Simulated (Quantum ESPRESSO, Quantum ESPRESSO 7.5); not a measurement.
# 1T-CrTe2, 1 layer: parallel layout and speed

Wanted: time, iterations and memory of 1T-CrTe2, 1 layer by layout of ranks, pools and threads.

Program: Quantum ESPRESSO 7.5. Level of theory: plane-wave DFT, PBE, SSSP efficiency pseudopotentials. Results are calculated unless marked as measured.

## (1) Set-up

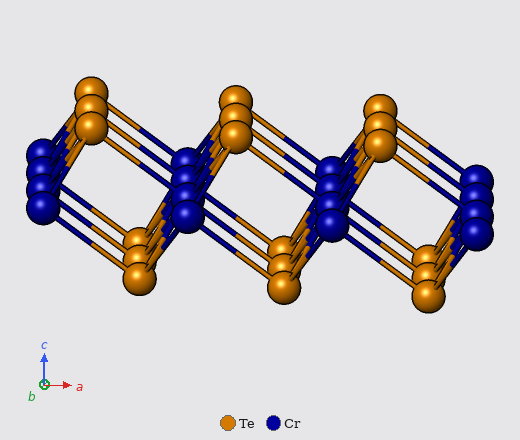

The starting structure, seen nearly edge on (tellurium orange, chromium blue). 3×3×1 cells are drawn. Some periodic images of atoms are drawn too.

The cell holds 3 atoms: 2 Te and 1 Cr. Cell: a = 3.690 Å, b = 3.690 Å, c = 20.155 Å, α = 90.0°, β = 90.0°, γ = 120.0°. It derives from CrTe2. Vacuum lies along c.

This sheet is a model structure: its symmetry is held, and its stability is not tested here.

## (2) Self-consistent run: 4 ranks, 4 pools, 1 thread a rank

The first run is the reference of the series.

File c0.in:

```
&control
  prefix = 'c0'
  outdir = './out'
  pseudo_dir = './pseudo'
  calculation = 'scf'
  tprnfor = .true.
/
&system
  ibrav = 0
  nat = 3
  ntyp = 2
  ecutwfc = 45
  ecutrho = 360
  occupations = 'smearing'
  smearing = 'fd'
  degauss = 0.004
  assume_isolated = 'esm'
  esm_bc = 'bc1'
  nspin = 2
  starting_magnetization(2) = 0.5
/
&electrons
  conv_thr = 1e-07
  mixing_beta = 0.4
  electron_maxstep = 120
  mixing_mode = 'local-TF'
/
ATOMIC_SPECIES
  Te  127.6000  Te_pbe_v1.uspp.F.UPF
  Cr  51.9961  cr_pbe_v1.5.uspp.F.UPF
CELL_PARAMETERS angstrom
  3.69000000000000 0.00000000000000 0.00000000000000
  -1.84500000000000 3.19563373996458 0.00000000000000
  0.00000000000000 0.00000000000000 20.15537699807804
ATOMIC_POSITIONS crystal
  Te  0.666666666667 0.333333333333 -0.078276308064
  Cr  0.000000000000 0.000000000000 0.000000000000
  Te  0.333333333333 0.666666666667 0.078276308064
K_POINTS automatic
  6 6 1 0 0 0
```

The run is started by

```bash
OMP_NUM_THREADS=1 mpirun -n 4 pw.x -nk 4 -in c0.in > c0.out
```

Log:

```text
Program PWSCF v.7.5 starts
[citation notice left out]

     Parallel version (MPI & OpenMP), running on       4 processor cores
     Number of MPI processes:                 4
     Threads/MPI process:                     1

     MPI processes distributed on     1 nodes
[...]
Current dimensions of program PWSCF are:
     Max number of different atomic species (ntypx) = 10
     Max number of k-points (npk) =  40000
     Max angular momentum in pseudopotentials (lmaxx) =  4
     Message from routine setup:
     using ibrav=0 with symmetry is DISCOURAGED, use correct ibrav instead

     K-points division:     npool     =       4
     Subspace diagonalization in iterative solution of the eigenvalue problem:
     a serial algorithm will be used

     G-vector sticks info
     --------------------
     sticks:   dense  smooth     PW     G-vecs:    dense   smooth      PW
     Sum        1201     595    187               184827    65341   10571

     Using Slab Decomposition

     bravais-lattice index     =            0
     lattice parameter (alat)  =       6.9731  a.u.
     unit-cell volume          =    1603.8764 (a.u.)^3
     number of atoms/cell      =            3
     number of atomic types    =            2
     number of electrons       =        26.00
     number of Kohn-Sham states=           17
     kinetic-energy cutoff     =      45.0000  Ry
     charge density cutoff     =     360.0000  Ry
     scf convergence threshold =      1.0E-07
     mixing beta               =       0.4000
     number of iterations used =            8  local-TF  mixing
     Exchange-correlation=  SLA  PW   PBX  PBC
                           (   1   4   3   4   0   0   0)

     Effective Screening Medium Method
     =================================
     Boundary Conditions: Vacuum-Slab-Vacuum
     total charge in unit cell        =   0.0000
     grid points for fit at edges     =        4

     celldm(1)=   6.973089  celldm(2)=   0.000000  celldm(3)=   0.000000
     celldm(4)=   0.000000  celldm(5)=   0.000000  celldm(6)=   0.000000

     crystal axes: (cart. coord. in units of alat)
               a(1) = (   1.000000   0.000000   0.000000 )
               a(2) = (  -0.500000   0.866025   0.000000 )
               a(3) = (   0.000000   0.000000   5.462162 )

     reciprocal axes: (cart. coord. in units 2 pi/alat)
               b(1) = (  1.000000  0.577350 -0.000000 )
               b(2) = (  0.000000  1.154701  0.000000 )
               b(3) = (  0.000000 -0.000000  0.183078 )

     PseudoPot. # 1 for Te read from file:
     ./pseudo/Te_pbe_v1.uspp.F.UPF
     Pseudo is Ultrasoft + core correction, Zval =  6.0
     Generated by new atomic code, or converted to UPF format
     Using radial grid of  891 points,  5 beta functions with:
                l(1) =   0
                l(2) =   0
                l(3) =   1
                l(4) =   1
                l(5) =   2
     Q(r) pseudized with  6 coefficients,  rinner =    1.800   1.800   1.800
                                                       1.800   1.800

     PseudoPot. # 2 for Cr read from file:
     ./pseudo/cr_pbe_v1.5.uspp.F.UPF
     Pseudo is Ultrasoft + core correction, Zval = 14.0
     Generated by new atomic code, or converted to UPF format
     Using radial grid of  857 points,  6 beta functions with:
                l(1) =   0
                l(2) =   0
                l(3) =   1
                l(4) =   1
                l(5) =   2
                l(6) =   2
     Q(r) pseudized with  8 coefficients,  rinner =    0.950   0.950   0.950
                                                       0.950   0.950

     atomic species   valence    mass     pseudopotential
     Te                6.00   127.60000     Te( 1.00)
     Cr               14.00    51.99610     Cr( 1.00)

     Starting magnetic structure
     atomic species   magnetization
     Te              0.000
     Cr              0.500

     12 Sym. Ops., with inversion, found

   Cartesian axes

     site n.     atom                  positions (alat units)
         1        Te     tau(   1) = (   0.5000000   0.2886751  -0.4275579  )
         2        Cr     tau(   2) = (   0.0000000   0.0000000   0.0000000  )
         3        Te     tau(   3) = (  -0.0000000   0.5773503   0.4275579  )

     number of k points=     7  Fermi-Dirac smearing, width (Ry)=  0.0040
                       cart. coord. in units 2pi/alat
        k(    1) = (   0.0000000   0.0000000   0.0000000), wk =   0.0277778
        k(    2) = (   0.0000000   0.1924501   0.0000000), wk =   0.1666667
        k(    3) = (   0.0000000   0.3849002   0.0000000), wk =   0.1666667
        k(    4) = (   0.0000000  -0.5773503   0.0000000), wk =   0.0833333
        k(    5) = (   0.1666667   0.2886751   0.0000000), wk =   0.1666667
        k(    6) = (   0.1666667   0.4811252   0.0000000), wk =   0.3333333
        k(    7) = (   0.3333333   0.5773503   0.0000000), wk =   0.0555556

     Dense  grid:   184827 G-vectors     FFT dimensions: (  45,  45, 240)

     Smooth grid:    65341 G-vectors     FFT dimensions: (  30,  30, 180)

     Estimated max dynamical RAM per process >     346.52 MB

     Estimated total dynamical RAM >       1.09 GB
     Generating pointlists ...
     new r_m :   0.2964 (alat units)  2.0665 (a.u.) for type    1
     new r_m :   0.2964 (alat units)  2.0665 (a.u.) for type    2

     Initial potential from superposition of free atoms

     starting charge      24.9996, renormalised to      26.0000

     negative rho (up, down):  1.214E-03 5.658E-04
     Starting wfcs are   18 randomized atomic wfcs

     total cpu time spent up to now is        1.9 secs

     per-process dynamical memory:   141.3 Mb

     Self-consistent Calculation

     iteration #  1     ecut=    45.00 Ry     beta= 0.40
     Davidson diagonalization with overlap
     ethr =  1.00E-02,  avg # of iterations =  4.3

     negative rho (up, down):  4.023E-04 9.419E-04

     total cpu time spent up to now is        4.8 secs

     total energy              =    -228.25577629 Ry
     estimated scf accuracy    <       0.35998765 Ry

     total magnetization       =     2.72 Bohr mag/cell
     absolute magnetization    =     4.34 Bohr mag/cell

     iteration #  2     ecut=    45.00 Ry     beta= 0.40
[...]
negative rho (up, down):  1.439E-04 1.930E-03

[...]
total energy              =    -228.46349294 Ry
     estimated scf accuracy    <       0.29873656 Ry

     total magnetization       =     2.59 Bohr mag/cell
[...]
iteration # 10     ecut=    45.00 Ry     beta= 0.40
[...]
negative rho (up, down):  4.455E-08 3.543E-03

[...]
total energy              =    -228.51939274 Ry
     estimated scf accuracy    <       0.00453816 Ry

     total magnetization       =     2.44 Bohr mag/cell
     absolute magnetization    =     3.28 Bohr mag/cell

     iteration # 11     ecut=    45.00 Ry     beta= 0.40
[...]
negative rho (up, down):  3.041E-05 3.865E-03

[...]
total energy              =    -228.52381824 Ry
     estimated scf accuracy    <       0.00360924 Ry

     total magnetization       =     2.44 Bohr mag/cell
     absolute magnetization    =     3.38 Bohr mag/cell

     iteration # 12     ecut=    45.00 Ry     beta= 0.40
[...]
negative rho (up, down):  5.628E-04 3.943E-03

[...]
total energy              =    -228.52085239 Ry
     estimated scf accuracy    <       0.00719739 Ry

     total magnetization       =     2.44 Bohr mag/cell
     absolute magnetization    =     3.43 Bohr mag/cell

     iteration # 13     ecut=    45.00 Ry     beta= 0.40
[...]
negative rho (up, down):  2.250E-04 3.494E-03

[...]
total energy              =    -228.52094390 Ry
     estimated scf accuracy    <       0.00074255 Ry

     total magnetization       =     2.44 Bohr mag/cell
     absolute magnetization    =     3.35 Bohr mag/cell

     iteration # 14     ecut=    45.00 Ry     beta= 0.40
[...]
negative rho (up, down):  1.988E-04 3.554E-03

[...]
total energy              =    -228.52206481 Ry
     estimated scf accuracy    <       0.00640924 Ry

     total magnetization       =     2.43 Bohr mag/cell
     absolute magnetization    =     3.30 Bohr mag/cell

[...]
iteration # 17     ecut=    45.00 Ry     beta= 0.40
[...]
negative rho (up, down):  2.851E-04 3.711E-03

[...]
total energy              =    -228.52170964 Ry
     estimated scf accuracy    <       0.00011055 Ry

     total magnetization       =     2.44 Bohr mag/cell
     absolute magnetization    =     3.33 Bohr mag/cell

     iteration # 18     ecut=    45.00 Ry     beta= 0.40
[...]
negative rho (up, down):  3.265E-04 3.687E-03

[...]
total energy              =    -228.52161502 Ry
     estimated scf accuracy    <       0.00015838 Ry

     total magnetization       =     2.44 Bohr mag/cell
     absolute magnetization    =     3.33 Bohr mag/cell

     iteration # 19     ecut=    45.00 Ry     beta= 0.40
[...]
negative rho (up, down):  3.321E-04 3.682E-03

[...]
total energy              =    -228.52161346 Ry
     estimated scf accuracy    <       0.00003089 Ry

     total magnetization       =     2.44 Bohr mag/cell
     absolute magnetization    =     3.32 Bohr mag/cell

     iteration # 20     ecut=    45.00 Ry     beta= 0.40
[...]
negative rho (up, down):  3.324E-04 3.682E-03

[...]
total energy              =    -228.52162390 Ry
     estimated scf accuracy    <       0.00000115 Ry

     total magnetization       =     2.44 Bohr mag/cell
     absolute magnetization    =     3.32 Bohr mag/cell

     iteration # 21     ecut=    45.00 Ry     beta= 0.40
[...]
negative rho (up, down):  3.143E-04 3.672E-03

[...]
total energy              =    -228.52162747 Ry
     estimated scf accuracy    <       0.00000057 Ry

     total magnetization       =     2.44 Bohr mag/cell
     absolute magnetization    =     3.32 Bohr mag/cell

     iteration # 22     ecut=    45.00 Ry     beta= 0.40
[...]
negative rho (up, down):  3.093E-04 3.664E-03

[...]
total energy              =    -228.52162360 Ry
     estimated scf accuracy    <       0.00000322 Ry

     total magnetization       =     2.44 Bohr mag/cell
     absolute magnetization    =     3.32 Bohr mag/cell

     iteration # 23     ecut=    45.00 Ry     beta= 0.40
[...]
negative rho (up, down):  3.042E-04 3.656E-03

[...]
total energy              =    -228.52162203 Ry
     estimated scf accuracy    <       0.00000159 Ry

     total magnetization       =     2.44 Bohr mag/cell
     absolute magnetization    =     3.32 Bohr mag/cell

     iteration # 24     ecut=    45.00 Ry     beta= 0.40
[...]
negative rho (up, down):  3.028E-04 3.655E-03

     Magnetic moment per site  (integrated on atomic sphere of radius R)
     atom   1 (R=0.296)  charge=  3.0285  magn= -0.1304
     atom   2 (R=0.296)  charge= 12.4641  magn=  2.6361
     atom   3 (R=0.296)  charge=  3.0285  magn= -0.1304

[...]
End of self-consistent calculation

 ------ SPIN UP ------------

          k = 0.0000 0.0000 0.0000 (  8223 PWs)   bands (ev):

   -77.5713 -48.9360 -48.9360 -48.9222 -17.4942 -16.2305  -9.5745  -7.4741
    -7.4741  -6.3064  -6.3064  -6.0272  -5.9213  -3.6487  -3.6486  -1.9331
    -1.9331

          k = 0.0000 0.1925 0.0000 (  8211 PWs)   bands (ev):

   -77.5711 -48.9397 -48.9369 -48.9215 -17.1615 -16.0190  -9.2327  -8.1006
    -7.3715  -6.8893  -6.4988  -6.1241  -5.5822  -4.7602  -4.0270  -3.3369
    -2.2635

          k = 0.0000 0.3849 0.0000 (  8187 PWs)   bands (ev):

   -77.5706 -48.9471 -48.9387 -48.9200 -16.2934 -15.5508  -9.3663  -8.7436
    -8.1987  -7.3572  -6.4869  -6.4492  -6.1326  -5.3109  -4.9647  -3.2877
    -2.4855

          k = 0.0000-0.5774 0.0000 (  8172 PWs)   bands (ev):

   -77.5704 -48.9509 -48.9396 -48.9193 -15.5228 -15.4380 -10.3757  -9.2737
    -7.7469  -7.4718  -6.7202  -6.2808  -5.8945  -5.8407  -5.6016  -2.9246
    -2.5343

          k = 0.1667 0.2887 0.0000 (  8179 PWs)   bands (ev):

   -77.5707 -48.9446 -48.9389 -48.9204 -16.5557 -15.6693  -8.7440  -8.6807
    -8.0409  -7.3749  -7.1294  -6.1153  -5.8357  -5.2011  -4.8514  -3.5751
    -2.9944

          k = 0.1667 0.4811 0.0000 (  8139 PWs)   bands (ev):

   -77.5704 -48.9489 -48.9415 -48.9193 -15.6748 -15.3188  -9.8290  -9.1049
    -7.9921  -7.6148  -7.3612  -6.7180  -5.8033  -5.7122  -5.2915  -3.6841
    -2.8859

[...]
the Fermi energy is    -5.1389 ev

!    total energy              =    -228.52162273 Ry
     estimated scf accuracy    <       0.00000002 Ry
     smearing contrib. (-TS)   =      -0.00099326 Ry
     internal energy E=F+TS    =    -228.52062946 Ry

     The total energy is F=E-TS. E is the sum of the following terms:
     one-electron contribution =     415.57123793 Ry
     hartree contribution      =    -211.16721843 Ry
     xc contribution           =     -51.50474034 Ry
     ewald contribution        =    -381.41990863 Ry

     total magnetization       =     2.44 Bohr mag/cell
     absolute magnetization    =     3.32 Bohr mag/cell

     convergence has been achieved in  24 iterations

     negative rho (up, down):  3.028E-04 3.655E-03

     Forces acting on atoms (cartesian axes, Ry/au):

     atom    1 type  1   force =    -0.00000000   -0.00000000   -0.03251225
     atom    2 type  2   force =     0.00000000    0.00000000    0.00000000
     atom    3 type  1   force =     0.00000000    0.00000000    0.03251225

     Total force =     0.045979     Total SCF correction =     0.000210

[...]
=------------------------------------------------------------------------------=
   JOB DONE.
=------------------------------------------------------------------------------=
[...]
```

Wall time 74 s (4 MPI ranks of Arm Neoverse V1, shared host); peak memory 1.2 GiB; 4.9 min of CPU time.

Read from the output:

| Item | Value |
| --- | --- |
| free energy | -3109.1951 eV |
| energy at zero smearing | -3109.1883 eV |
| Fermi energy | -5.139 eV |
| magnetization | 2.44 μB |
| absolute magnetization | 3.32 μB |
| site moments | -0.1304, 2.636, -0.1304 μB |
| vacuum line at the lower end of the cell, over the Fermi level | 5.139 eV |
| vacuum line at the upper end of the cell, over the Fermi level | 5.139 eV |

Electrostatic potential energy of an electron; zero at the Fermi level. Potential energy, planar mean against z:

| z (Å) | potential energy, planar mean (eV) |
| --- | --- |
| -10 | 5.14 |
| -8 | 5.14 |
| -6 | 5.14 |
| -4 | 5.06 |
| -2 | 12.7 |
| 0 | -12.1 |
| 2 | 12.7 |
| 4 | 5.06 |
| 6 | 5.14 |
| 8 | 5.14 |

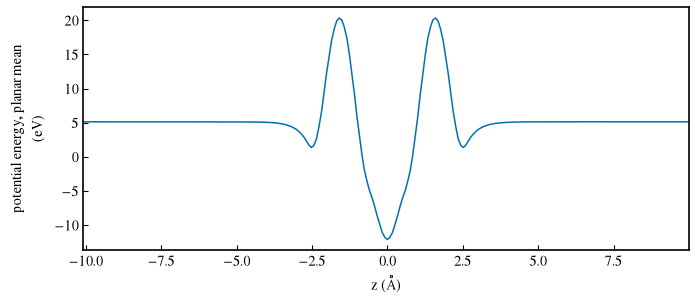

Potential energy, planar mean against z.

The program's own clock; routines nest. Time by routine:

```csv
routine,wall time (s),calls
PWSCF,73.6,1
electrons,70.68,1
c_bands,26.57,24
cegterg,22.99,96
h_psi,18.28,552
fftw,16.99,12080
vloc_psi,16.1,552
sum_band,14.15,24
v_of_rho,11.49,25
mix_rho,11.35,24
newd,7.07,25
ffts,6.29,2849
fft,5.93,638
init_run,1.75,1
```

The vacuum levels are read from the outermost 0.7 Å of the cell on either side.

The run needed 24 iterations to bring the estimated error under 1e-07 Ry; the largest force on any atom, held or free, is 0.84 eV/Å. The cell keeps a moment of 2.4 μB.

Inside the slab this potential holds the local part of the pseudopotentials, which can be repulsive at the nuclei; only its value in the vacuum has a meaning of its own.

(Part 1 of 4 ends here.)

[Logs are printed without paths, hosts, clocks, repeated set-up lines and the standing remarks that a program may print on its own settings, such as how far it seeks lower states.]

[Hosts, paths, dates, database ids (printed as entryN), source tags and the programs' standing remarks are cut or masked in the printed files.]

[Maps of the electrostatic potential energy from the unnamed code leave out the sawtooth potential of an applied field or a dipole correction, so their vacuum need not be flat; planar profiles and work functions include it.]
